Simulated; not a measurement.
**What other settings do to the phonons of AgSb2 (built on the sites of a database entry of Sb2Au)**

Which inputs matter for the phonons of AgSb2 (built on the sites of a database entry of Sb2Au), and which break the run?

Main program and level: unnamed code; DFT LDA, scalar-relativistic, plane waves, PAW.

The structure was built from a prototype and need not be the compound's stable phase.

### 1. Set-up

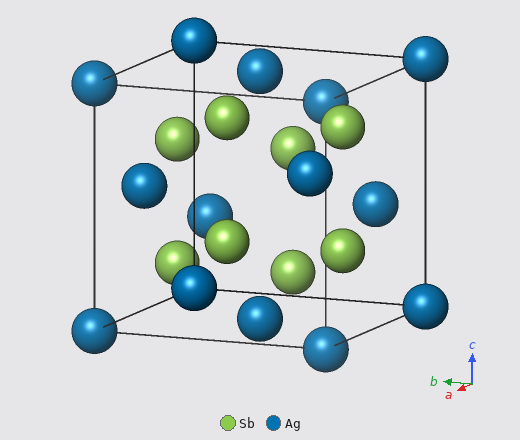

Start, viewed from a free direction; antimony green, silver blue. This picture shows the conventional cell, with its axes. Some periodic images of atoms are drawn too.

### 2. Modes at Γ

The cell comes from relaxations at this level that are not shown. The zone centre comes first: it holds the modes that light can see, as far as symmetry allows. No field response is asked, since the mesh shows no gap.

The input, input.yaml:

```yaml
crystal:
  lattice:
    - [0.0, 3.354011377, 3.354011377]
    - [3.354011377, 0.0, 3.354011377]
    - [3.354011377, 3.354011377, 0.0]
  atoms:
    - { symbol: Sb, position: [0.25, 0.25, 0.25] }
    - { symbol: Sb, position: [0.75, 0.75, 0.75] }
    - { symbol: Ag, position: [0.0, 0.0, 0.0] }
kpoints:
  mp_grid: { grid: [10, 10, 10] }
hamiltonian:
  xc: lda
scf:
  occupations: { method: methfessel_paxton, width: 0.15 }
output:
  eigenvalues: true
phonons:
  method: dfpt
```

The run is started by

```bash
$ dft run input.yaml --threads 4 --pin off --max-ram 7168MiB --backend cpu --events-out ev --progress --plain --runs-dir out
```

Numbers of over 12 decimals in the logs are rounded to 6 here.

Output:

```text
zone centre: on kpoints.mp_grid the ground state, and the responses unless they are solved on pairs of k-points, stand on 102 of the mesh's 1000 k-points, reduced under 8 symmetry operations, with k and −k counted as one. Each operation leaves every solved displacement unchanged or reverses it
Engine: dft, aarch64-unknown-linux-gnu
Pseudopotentials: kind: paw
Pseudopotential: Sb, paw, valence charge 15, recommended cutoff 420 eV (normal), Sb.paw
Pseudopotential: Ag, paw, valence charge 19, recommended cutoff 420 eV (normal), Ag.paw
Functional definition: SPW92
  exchange = slater_x
  correlation = pw_c
Crystal: 3 atoms, lattice volume = 75.461 Å³
Basis set: ecut = 420 eV, 1459 PW (Γ), exchange–correlation on 64×64×64 points (8 copies of the dense FFT grid, shifted against one another)
Bands: 30, of which v1, the nominal top of the filled ones, is band 25 counted from 1 (24 counted from 0)
Symmetry: 48 space group operations
k-points: 102 of 1000 (irreducible under 8 space group operations, time reversal used)
Non-local potential: Sb, projectors of the file, l = 0: 2, l = 1: 2, l = 2: 2, l = 3: 2
Non-local potential: Ag, projectors of the file, l = 0: 3, l = 1: 2, l = 2: 2, l = 3: 1
PAW form: soft (Blöchl's): semilocal exchange-correlation on the pseudo side does not see the compensation charge
PAW frozen core: Sb, regenerated for the run's functional, and the local potential with it (the file was generated under x = pbe(κ = 0.804, μ = 0.219515), c = pbe(β = 0.066725))
PAW frozen core: Ag, regenerated for the run's functional, and the local potential with it (the file was generated under x = pbe(κ = 0.804, μ = 0.219515), c = pbe(β = 0.066725))
PAW one-centre angular grid: Sb, 590 points (default); XC on 64 Gauss nodes
PAW one-centre angular grid: Ag, 590 points (default); XC on 64 Gauss nodes
Initial density: superposition of atomic densities (neutral atoms: chi_scale 0, normalization atom), corrected by the library's trained network
Initial wavefunctions: pseudopotential atomic-orbital guess
Functional: x = slater, c = lda
SCF iter   1: F=—  HF=-20129.371708 eV  |F-HF|=—  |Δ(HF+E_count)|=         —  Δρ=1.00e-2  dr2=6.02e-2  ethr=1.77e-3  ⟨swp⟩=6.2  Hψ=12645  notcnv=0
preconditioner: auto → LDOS  [metal: Δε(μ)=0.041 eV  Ē_g=8.861 eV  σ=0.150 eV  W_gap=0.22  n_scr=14 (ndim 8)  ℏωp=19.6 eV  f_vac=0.040  D(μ)=2.10/eV (n_scr^D=14)  β→1.0]
SCF iter   2: F=—  HF=-20129.360792 eV  |F-HF|=—  |Δ(HF+E_count)|=   1.09e-2  S|Δr|=    0.00e0  Δρ=4.74e-3  dr2=1.15e-2  ethr=1.23e-4  ⟨swp⟩=2.0  Hψ=6265  notcnv=0
SCF iter   3: F=—  HF=-20129.355787 eV  |F-HF|=—  |Δ(HF+E_count)|=   5.00e-3  S|Δr|=    0.00e0  Δρ=1.35e-3  dr2=1.22e-3  ethr=2.36e-5  ⟨swp⟩=2.0  Hψ=5456  notcnv=0
SCF iter   4: F=—  HF=-20129.355497 eV  |F-HF|=—  |Δ(HF+E_count)|=   2.90e-4  S|Δr|=    0.00e0  Δρ=2.26e-4  dr2=4.40e-5  ethr=2.50e-6  ⟨swp⟩=2.1  Hψ=3865  notcnv=0
SCF iter   5: F=—  HF=-20129.355486 eV  |F-HF|=—  |Δ(HF+E_count)|=   1.14e-5  S|Δr|=    0.00e0  Δρ=4.35e-5  dr2=1.54e-6  ethr=8.98e-8  ⟨swp⟩=2.6  Hψ=4658  notcnv=0
SCF iter   6: F=—  HF=-20129.355488 eV  |F-HF|=—  |Δ(HF+E_count)|=   2.22e-6  S|Δr|=    0.00e0  Δρ=4.83e-6  dr2=1.18e-8  ethr=3.13e-9  ⟨swp⟩=2.0  Hψ=5051  notcnv=0
SCF iter   7: F=—  HF=-20129.355488 eV  |F-HF|=—  |Δ(HF+E_count)|=   5.22e-9  S|Δr|=    0.00e0  Δρ=5.65e-7  dr2=2.76e-10  ethr=2.40e-11  ⟨swp⟩=2.0  Hψ=5253  notcnv=0
SCF iter   8: F=-20129.355488 eV  HF=-20129.355488 eV  |F-HF|=3.64e-12  |Δ(HF+E_count)|=  1.31e-10  S|Δr|=    0.00e0  Δρ=7.64e-8  dr2=4.01e-12  ethr=1.00e-12  ⟨swp⟩=8.0  Hψ=18039  notcnv=0
SCF 1 converged in 8 iterations: F = -20129.355488 eV  dr2 = 4.01e-12
  greatest PAW one-centre occupation: 1.002 electrons in one spin orbital (limit 2), on the Ag atom at site 2 (counted from 0), in its partial waves of l = 0
DFPT response loops at Γ: preconditioner auto → Kerker (q_TF=auto, 2.539 Å⁻¹) (partly filled bands, converged f_vac=0.044); β = 1.00, the filter's whole step (`scf.mixing.beta` (0.50) is not read by the response loops under this deck's `scf.mixing.preconditioner`; to damp them name `kerker` or `kerker_dos`, under which they read `scf.mixing.beta`, and type it under 1.00, their step now; both keys bind the ground state too); Broyden in place of MSR1
SCF converged after 8 iterations
Stability not checked: this state was not tested for a lower state beside it, because cold or Methfessel-Paxton smearing, or corrected tetrahedra, fill the levels in a way that the test cannot read (fill_not_monotonic; see scf.lower_state_search)
Free energy (F): -20129.355488 eV
Harris-Foulkes:  -20129.355488 eV  (|F-HF|=3.64e-12)
Internal energy: -20129.352890 eV  (E = F + TS)
E sigma→0 (E₀):  -20129.354839 eV
Entropy (-TS):   -0.002598 eV (-0.866 meV/atom)
Fermi energy:    11.947764 eV
--- Per-component energies (eV) ---
  E_band       = -635.403167
  E_kinetic    = 944.989665
  E_local      = -6059.218113  (includes V_loc(G=0)·N_el)
  E_nonlocal   = 817.516266
  E_hartree    = 2745.985219
  E_xc         = -460.669985
  E_vxc        = -430.812627  (∫ρ·V_xc dr)
  E_paw        = -12621.301570  (= ΣΔE_a)
  E_vpaw       = -1399.849077  (= ΣTr[D̂ρ^β])
  E_aug_tail   = 0.000253  (compensation charges beyond the density's cutoff)
  E_ewald      = -5498.497079
  E_core_change = 1.842455  (= ΣΔE_core)
  E_smearing   = -0.002598  (= −TS)
  E_closure    = -0.000000  (closes the sum)
  Σ components = -20129.355488   (vs F -20129.355488, Δ=0.00e0)
--- Band table (eV; the first three rows and the last of 102) ---
  k-point 0: bands = [... 21 lower, 11.2548, 11.2548, 11.2548, 12.8484, 12.8484, 12.8484, 14.9594, 14.9594, ... 1 higher]
  k-point 1: bands = [... 21 lower, 10.7088, 11.1094, 11.1094, 12.6580, 12.7465, 12.7465, 14.9295, 15.1621, ... 1 higher]
  k-point 2: bands = [... 21 lower, 9.8423, 10.7743, 10.7743, 12.1820, 12.4675, 12.4675, 15.1533, 15.7739, ... 1 higher]
  k-point 101: bands = [... 21 lower, 6.8741, 7.9191, 10.3982, 12.2412, 14.5512, 15.4027, 16.1212, 16.4912, ... 1 higher]
--- Phonons (Γ-DFPT): 2 representative perturbations + reference, on 102 of 1000 k-points (Σ response iterations 6) ---
  k mesh reduced under 8 symmetry operations, with k and −k counted as one. Each operation leaves every solved displacement unchanged or reverses it
  ASR residual: 1.066e-4 → 0.000e0 eV/Å²; symmetrization residual: 8.845e-5 eV/Å²
  ASR residual per site (eV/Å²): 1.07e-4 1.07e-4 6.43e-5
  Γ frequencies (cm⁻¹): 0.00 0.00 0.00 82.10 82.10 82.10 109.08 109.08 109.08
  non-analytic LO–TO correction: not included (Born effective charges unavailable; polar crystals: no LO–TO splitting at Γ)
```

The job ended after 20 s (4 threads of Arm Neoverse V1, shared host; peak memory 0.98 GiB; 75 s of CPU time).

Numbers from this step:

| Quantity | Value |
| --- | --- |
| volume per atom | 25.15 Å³ |
| gap on the k-mesh | 0 eV |
| sum-rule residual before enforcement | 1.07e-4 eV/Å² |
| point group | m-3m |
| highest optical mode at the zone centre (no LO-TO term) | 109.1 cm⁻¹ |
| lowest optical zone-centre mode | 82.1 cm⁻¹ |

Patterns of degenerate modes are one choice out of their space. Modes at Γ, with each element's share of the kinetic energy:

```csv
mode,frequency (cm⁻¹),symmetry,Sb %,Ag %
1,0.0,acoustic,69,31
2,0.0,acoustic,69,31
3,0.0,acoustic,69,31
4,82.1,T2g,100,0
5,82.1,T2g,100,0
6,82.1,T2g,100,0
7,109.1,T1u,31,69
8,109.1,T1u,31,69
9,109.1,T1u,31,69
```

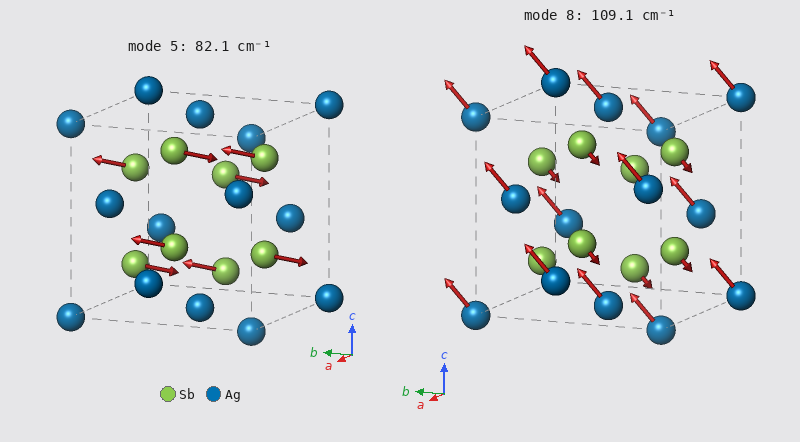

Displacement patterns of modes 5 and 8 at Γ; arrows are exaggerated. Some periodic images of atoms are drawn too.

Before it was imposed, the acoustic sum rule was missed by 1.1e-4 eV/Å². Small misses are needed for a sound result but don't prove that mesh and cutoff are converged. The lowest optical mode is real, 82.1 cm⁻¹.

### 3. Phonons on a q mesh

Stability and thermal properties need the whole zone. Linear response on a 2×2×2 q mesh gives force constants as far as a supercell of that size would.

Changes to input.yaml since step 2:

```diff
@@ -19 +19,8 @@
   method: dfpt
+  qmesh: [2, 2, 2]
+  temperatures: { t_max: 1000, t_step: 50 }
+  qpath:
+    path:
+      - [[0.0, 0.0, 0.0], [0.5, 0.0, 0.5], [0.625, 0.25, 0.625]]
+      - [[0.375, 0.375, 0.75], [0.0, 0.0, 0.0], [0.5, 0.5, 0.5], [0.5, 0.25, 0.75], [0.5, 0.0, 0.5]]
+    npoints: 10
```

Output:

```text
[...]
Crystal: 3 atoms, lattice volume = 75.461 Å³
Basis set: ecut = 420 eV, 1459 PW (Γ), exchange–correlation on 64×64×64 points (8 copies of the dense FFT grid, shifted against one another)
Bands: 30, of which v1, the nominal top of the filled ones, is band 25 counted from 1 (24 counted from 0)
Symmetry: 48 space group operations
k-points: 47 of 1000
[...]
SCF iter   1: F=—  HF=-20129.371750 eV  |F-HF|=—  |Δ(HF+E_count)|=         —  Δρ=1.00e-2  dr2=6.02e-2  ethr=1.77e-3  ⟨swp⟩=6.2  Hψ=5789  notcnv=0
[...]
SCF iter   8: F=-20129.355488 eV  HF=-20129.355488 eV  |F-HF|=3.64e-12  |Δ(HF+E_count)|=  1.27e-10  S|Δr|=    0.00e0  Δρ=7.61e-8  dr2=3.98e-12  ethr=1.00e-12  ⟨swp⟩=7.8  Hψ=8196  notcnv=0
SCF 1 converged in 8 iterations: F = -20129.355488 eV  dr2 = 3.98e-12
[...]
phonons: the bands overlap, so this run is a metal and interpolates without the dipole-dipole term. If the crystal is really an insulator or semiconductor, its LO-TO splitting is missing
NSCF: frozen V_eff on 47 k-points
WARN: eigensolver did not converge (k=23): 1 band(s) unlocked after 20 sweeps at ethr=1.60e-12 eV (storage-precision floor; scheduled 1.00e-12 eV) (lowest unlocked band 29, counted from 0; max residual 4.43e-6 eV among the unlocked bands, 4.43e-6 eV over every band; other slots of this pass that fall short are told together in one closing line; warning suppressed until the next SCF loop or pass starts)
WARN: eigensolver did not converge in 3 slots of this pass, the one above among them; of largest residual over every band (k=28): 1 band(s) unlocked (lowest unlocked band 29, counted from 0; max residual 9.61e-6 eV among the unlocked bands, 9.61e-6 eV over every band); of lowest unlocked band (k=23): band 29
[...]
DFPT response loops at q = (0, 0, 0) (fractional): preconditioner auto → Kerker (q_TF=auto, 2.539 Å⁻¹) (partly filled bands, converged f_vac=0.044); β = 1.00, the filter's whole step (`scf.mixing.beta` (0.50) is not read by the response loops under this deck's `scf.mixing.preconditioner`; to damp them name `kerker` or `kerker_dos`, under which they read `scf.mixing.beta`, and type it under 1.00, their step now; both keys bind the ground state too); Broyden in place of MSR1
[...]
SCF converged after 8 iterations
[...]
Free energy (F): -20129.355488 eV
[...]
Internal energy: -20129.352890 eV  (E = F + TS)
E sigma→0 (E₀):  -20129.354839 eV
Entropy (-TS):   -0.002598 eV (-0.866 meV/atom)
Fermi energy:    11.947764 eV
[...]
--- Band table (eV; the first three rows and the last of 47) ---
  k-point 0: bands = [... 21 lower, 11.2548, 11.2548, 11.2548, 12.8484, 12.8484, 12.8484, 14.9594, 14.9594, ... 1 higher]
  k-point 1: bands = [... 21 lower, 10.7088, 11.1094, 11.1094, 12.6580, 12.7465, 12.7465, 14.9295, 15.1621, ... 1 higher]
  k-point 2: bands = [... 21 lower, 9.8423, 10.7743, 10.7743, 12.1820, 12.4675, 12.4675, 15.1533, 15.7739, ... 1 higher]
  k-point 46: bands = [... 21 lower, 6.8741, 7.9191, 10.3982, 12.2412, 14.5512, 15.4027, 16.1212, 16.4912, ... 1 higher]
--- Phonons (Γ-DFPT): 2 representative perturbations + reference (Σ response iterations 6) ---
  ASR residual: 1.052e-4 → 0.000e0 eV/Å²; symmetrization residual: 8.881e-5 eV/Å²
  ASR residual per site (eV/Å²): 1.05e-4 1.05e-4 6.87e-5
  Γ frequencies (cm⁻¹): 0.00 0.00 0.00 82.10 82.10 82.10 109.08 109.08 109.08
--- Phonons (arbitrary-q DFPT): 3 irreducible q on the 2×2×2 mesh ---
  q = [0.0000, 0.0000, 0.0000] (star 1, of the zone-centre solve; hermiticity 5.43e-5, symmetrization 6.94e-12): -0.00 0.00 0.00 82.10 82.10 82.10 109.08 109.08 109.08
  q = [0.0000, 0.0000, -0.5000] (star 4, 2 solved perturbations on 282 of 1000 k-point pairs; hermiticity 3.93e-5, symmetrization 1.40e-5): 33.29 33.29 62.25 84.83 84.83 111.74 122.69 125.11 125.11
  q = [0.0000, -0.5000, -0.5000] (star 3, 4 solved perturbations in 546 linear systems a pass and spin channel, the states on 171 of 1000 k-point pairs; hermiticity 2.32e-5, symmetrization 3.60e-8): 37.95 37.95 65.22 65.22 78.00 93.08 108.81 111.43 111.43
  sum rule: each row above includes the acoustic sum rule's correction from the zone centre's row sums; it moved no ω² by more than (0.48 cm⁻¹)²
  mesh force constants: q→R imaginary residual 3.94e-17; ASR residual 1.052e-4 → 0.000e0 eV/Å²; symmetrization residual 3.997e-15 eV/Å²
  interpolated dispersion: 62 rows × 9 modes
  density of states and harmonic sums: on the 16×16×16 q-mesh, interpolated from the force constants of a 2×2×2 supercell (no non-analytic term)
  largest difference from the sums on the solved wave vectors: F 8.69e-2 eV, S 1.19e-4 and C_V 3.23e-5 eV/K
  zero-point energy: 0.046151 eV/cell   skipped modes (ω ≤ 0): 3   left out of the sums: 8.14e-5 of the cell's modes: C_V's classical limit lies that fraction below 3 k_B per atom; for a crystal, a wire or a layer, F and S can be off by more, and a phonons.interpolated_qmesh denser along its periods is the remedy for the sampling
```

Run time: 95 s. Hardware: 4 threads; peak memory 1.7 GiB; 6.2 min of CPU time.

This step gave:

```
sum-rule residual before enforcement                    : 1.05e-4 eV/Å²
lowest frequency on the path                            : 0 cm⁻¹
highest frequency on the path or at a solved wavevector : 125.1 cm⁻¹
mean frequency                                          : 82.7 cm⁻¹
Debye temperature (second moment)                       : 164 K
logarithmic mean frequency                              : 75.8 cm⁻¹
lowest mode on the q mesh (acoustic modes at Γ apart)   : 33.29 cm⁻¹
zero-point energy per atom                              : 15.38 meV
heat capacity at 300 K                                  : 24.57 J/(mol atoms K)
vibrational entropy at 300 K                            : 50.38 J/(mol atoms K)
```

Frequencies (cm⁻¹) solved at each irreducible wavevector; negative means imaginary. Frequencies by wavevector, by row:

| q in reciprocal lattice units | star | mode 1 | mode 2 | mode 3 | mode 4 | mode 5 | mode 6 | mode 7 | mode 8 | mode 9 |
| --- | --- | --- | --- | --- | --- | --- | --- | --- | --- | --- |
| 0 0 0 | 1 | 0 | 0 | 0 | 82.1 | 82.1 | 82.1 | 109.1 | 109.1 | 109.1 |
| 0 0 -0.5 | 4 | 33.3 | 33.3 | 62.2 | 84.8 | 84.8 | 111.7 | 122.7 | 125.1 | 125.1 |
| 0 -0.5 -0.5 | 3 | 38 | 38 | 65.2 | 65.2 | 78 | 93.1 | 108.8 | 111.4 | 111.4 |

Symmetry leaves 3 wavevectors to solve. The lowest mode among them, the acoustic zeros apart, lies at q = (0, 0, -0.5) and is real, 33.3 cm⁻¹.

### 4. Test: SCF threshold 1e-05 eV

The change under test: SCF threshold 1e-05 eV. Left out, the threshold of a response run is 1e-10 eV or tighter, since second derivatives need a tighter ground state than energies do; the typed value is looser. Against the base run the input also has a cap on SCF iterations.

Changes to input.yaml since step 3:

```diff
@@ -15,2 +15,4 @@
   occupations: { method: methfessel_paxton, width: 0.15 }
+  max_iter: 50
+  convergence: { dr2_threshold: 1.0e-05 }
 output:
```

Output:

```text
Engine: dft, aarch64-unknown-linux-gnu
Pseudopotentials: kind: paw
Pseudopotential: Sb, paw, valence charge 15, recommended cutoff 420 eV (normal), Sb.paw
Pseudopotential: Ag, paw, valence charge 19, recommended cutoff 420 eV (normal), Ag.paw
Functional definition: SPW92
  exchange = slater_x
  correlation = pw_c
Crystal: 3 atoms, lattice volume = 75.461 Å³
Basis set: ecut = 420 eV, 1459 PW (Γ), exchange–correlation on 64×64×64 points (8 copies of the dense FFT grid, shifted against one another)
Bands: 30, of which v1, the nominal top of the filled ones, is band 25 counted from 1 (24 counted from 0)
Symmetry: 48 space group operations
k-points: 47 of 1000
Non-local potential: Sb, projectors of the file, l = 0: 2, l = 1: 2, l = 2: 2, l = 3: 2
Non-local potential: Ag, projectors of the file, l = 0: 3, l = 1: 2, l = 2: 2, l = 3: 1
PAW form: soft (Blöchl's): semilocal exchange-correlation on the pseudo side does not see the compensation charge
PAW frozen core: Sb, regenerated for the run's functional, and the local potential with it (the file was generated under x = pbe(κ = 0.804, μ = 0.219515), c = pbe(β = 0.066725))
PAW frozen core: Ag, regenerated for the run's functional, and the local potential with it (the file was generated under x = pbe(κ = 0.804, μ = 0.219515), c = pbe(β = 0.066725))
PAW one-centre angular grid: Sb, 590 points (default); XC on 64 Gauss nodes
PAW one-centre angular grid: Ag, 590 points (default); XC on 64 Gauss nodes
Initial density: superposition of atomic densities (neutral atoms: chi_scale 0, normalization atom), corrected by the library's trained network
Initial wavefunctions: pseudopotential atomic-orbital guess
Functional: x = slater, c = lda
SCF iter   1: F=—  HF=-20129.371750 eV  |F-HF|=—  |Δ(HF+E_count)|=         —  Δρ=1.00e-2  dr2=6.02e-2  ethr=1.77e-3  ⟨swp⟩=6.2  Hψ=5789  notcnv=0
preconditioner: auto → LDOS  [metal: Δε(μ)=0.041 eV  Ē_g=8.861 eV  σ=0.150 eV  W_gap=0.22  n_scr=14 (ndim 8)  ℏωp=19.6 eV  f_vac=0.040  D(μ)=2.10/eV (n_scr^D=14)  β→1.0]
SCF iter   2: F=—  HF=-20129.360782 eV  |F-HF|=—  |Δ(HF+E_count)|=   1.10e-2  S|Δr|=    0.00e0  Δρ=4.73e-3  dr2=1.15e-2  ethr=1.23e-4  ⟨swp⟩=2.0  Hψ=2888  notcnv=0
SCF iter   3: F=—  HF=-20129.355791 eV  |F-HF|=—  |Δ(HF+E_count)|=   4.99e-3  S|Δr|=    0.00e0  Δρ=1.35e-3  dr2=1.23e-3  ethr=2.35e-5  ⟨swp⟩=2.0  Hψ=2520  notcnv=0
SCF iter   4: F=—  HF=-20129.355498 eV  |F-HF|=—  |Δ(HF+E_count)|=   2.93e-4  S|Δr|=    0.00e0  Δρ=2.27e-4  dr2=4.42e-5  ethr=2.51e-6  ⟨swp⟩=2.1  Hψ=1801  notcnv=0
SCF iter   5: F=-20129.355487 eV  HF=-20129.355489 eV  |F-HF|=1.52e-6  |Δ(HF+E_count)|=   9.77e-6  S|Δr|=    0.00e0  Δρ=4.36e-5  dr2=1.54e-6  ethr=2.04e-8  ⟨swp⟩=13.8  Hψ=13512  notcnv=0
SCF 1 converged in 5 iterations: F = -20129.355487 eV  dr2 = 1.54e-6
[...]
phonons: the bands overlap, so this run is a metal and interpolates without the dipole-dipole term. If the crystal is really an insulator or semiconductor, its LO-TO splitting is missing
NSCF: frozen V_eff on 47 k-points
WARN: eigensolver did not converge (k=23): 1 band(s) unlocked after 20 sweeps at ethr=1.60e-12 eV (storage-precision floor; scheduled 1.00e-12 eV) (lowest unlocked band 29, counted from 0; max residual 4.40e-6 eV among the unlocked bands, 4.40e-6 eV over every band; other slots of this pass that fall short are told together in one closing line; warning suppressed until the next SCF loop or pass starts)
WARN: eigensolver did not converge in 3 slots of this pass, the one above among them; of largest residual over every band (k=28): 1 band(s) unlocked (lowest unlocked band 29, counted from 0; max residual 9.62e-6 eV among the unlocked bands, 9.62e-6 eV over every band); of lowest unlocked band (k=23): band 29
NSCF: frozen V_eff on 102 k-points
DFPT response loops at q = (0, 0, 0) (fractional): preconditioner auto → Kerker (q_TF=auto, 2.539 Å⁻¹) (partly filled bands, converged f_vac=0.044); β = 1.00, the filter's whole step (`scf.mixing.beta` (0.50) is not read by the response loops under this deck's `scf.mixing.preconditioner`; to damp them name `kerker` or `kerker_dos`, under which they read `scf.mixing.beta`, and type it under 1.00, their step now; both keys bind the ground state too); Broyden in place of MSR1
NSCF: frozen V_eff on 564 k-points
DFPT response loops at q = (0, 0, -0.5) (fractional): mixed as the last ones told, above
NSCF: frozen V_eff on 342 k-points
DFPT response loops at q = (0, -0.5, -0.5) (fractional): mixed as the last ones told, above
```

It took 68 s on 4 threads; peak memory 1.7 GiB.

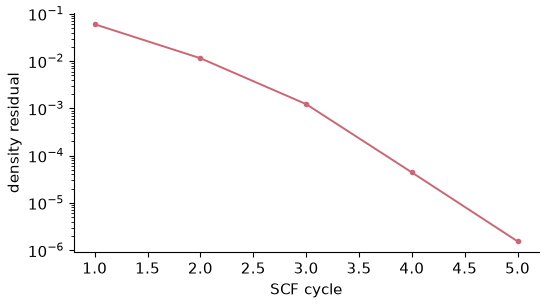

Residual by cycle in this run.

The run was cut off at its time limit.

After 5 cycles the residual stands at 1.5e-6.

The program's message: “Warning: RAYON”

The fault put into the input: an SCF threshold too loose for phonons.

(Part 1 of 2 ends here.)

[Logs are printed without paths, hosts, clocks, repeated set-up lines and the standing remarks that a program may print on its own settings, such as how far it seeks lower states.]

[Hosts, paths, dates, database ids (printed as entryN), source tags and the programs' standing remarks are cut or masked in the printed files.]
